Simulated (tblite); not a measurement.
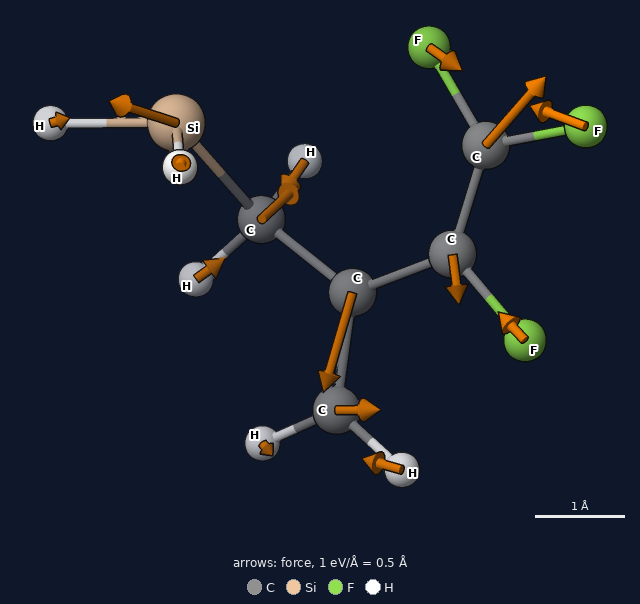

Starting geometry of C$_{5}$H$_{6}$F$_{3}$Si (multiplicity 2) with the computed forces as orange arrows. The picture is a ball-and-stick view, seen at a tilt.

Theory: GFN2-xTB geometry optimisation, gas phase (tblite 0.8.0). 

What follows when this structure is relaxed?

Answer. It isn't relaxed: the largest force vector, on a C atom, is 2.41 eV/Å. The final displacements have little in common with the starting forces (cosine between the two patterns 0.13). After 133 geometry steps the energy has fallen by 55.2 kJ/mol. The largest move after the best rigid fit is that of an H atom, 1.59 Å. By element the largest moves are H 1.59 Å, Si 0.34 Å, C 0.24 Å, F 0.20 Å. Among the contacts that change: C–Si 1.846 → 1.911 Å, C–H 1.135 → 1.087 Å, C–F 1.375 → 1.329 Å, H–Si 1.495 → 1.453 Å. Bond angles that change, for instance: C–C–C 128.2° → 118.6°, C–C–Si 115.6° → 107.5°, C–C–C 115.1° → 122.2°. Among other motions, groups turn about C–Si by about 85°, C–C by about 25°. The run took 0.86 s on 1 thread of Arm Neoverse V2, with other jobs on the host.
